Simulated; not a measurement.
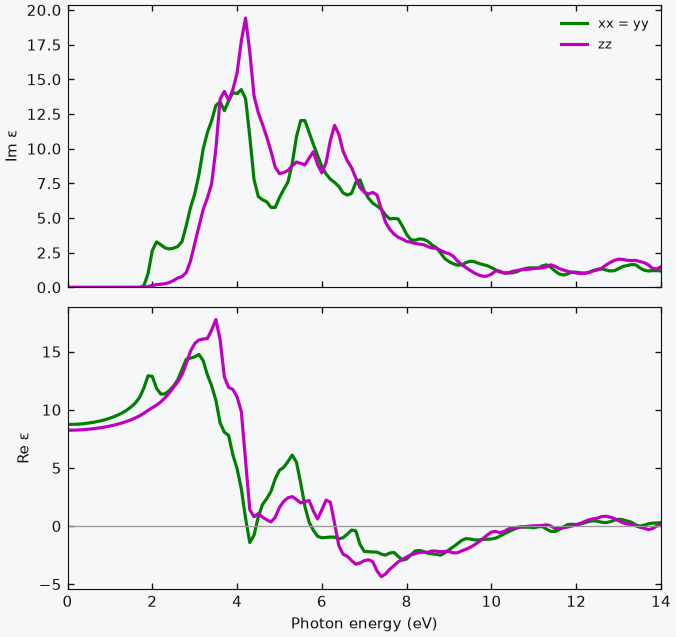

Imaginary and real parts of the dielectric function from interband transitions, 16×16×16 mesh, 0.1 eV broadening. System: TiPb₂O₄, space group I4/mmm (No. 139), 7 atoms in the cell. Method: DFT PBE, scalar-relativistic, plane waves, PAW, no spin polarisation, 10×10×10 k mesh, Gaussian smearing of 0.01 eV.

The smallest direct gap is 1.48 eV; Im ε reaches a twentieth of its peak at about 2.0 eV. The most prominent peaks of Im ε (xx = yy) lie at 4.1 eV (14) and 5.5 eV (12). For zz they lie at 4.2 eV (19) and 6.3 eV (12). Two diagonal components agree and the third differs: the response is uniaxial. It absorbs visible light at this level: direct transitions start below the visible range, in the infrared (semilocal gaps are too small, so the true onset lies higher).

Independent particles: no excitons or local fields. Re ε holds only the bands summed; completed, the static electronic values are 9.02 and 8.52. The structure was built from a prototype or by substitution, so it need not be a known phase. Spin-orbit coupling is left out, which matters for Pb.

Time and hardware: the PBE single point behind this (7 atoms in its input) took 7.6 min on 2 threads of Arm Neoverse V2, with a peak memory of 5.5 GiB. Command: `dft run input.yaml --threads 2 --pin off --max-ram 7168MiB --backend cpu --events-out ev --progress --plain --runs-dir out`. The host was shared, and the program was a development build.
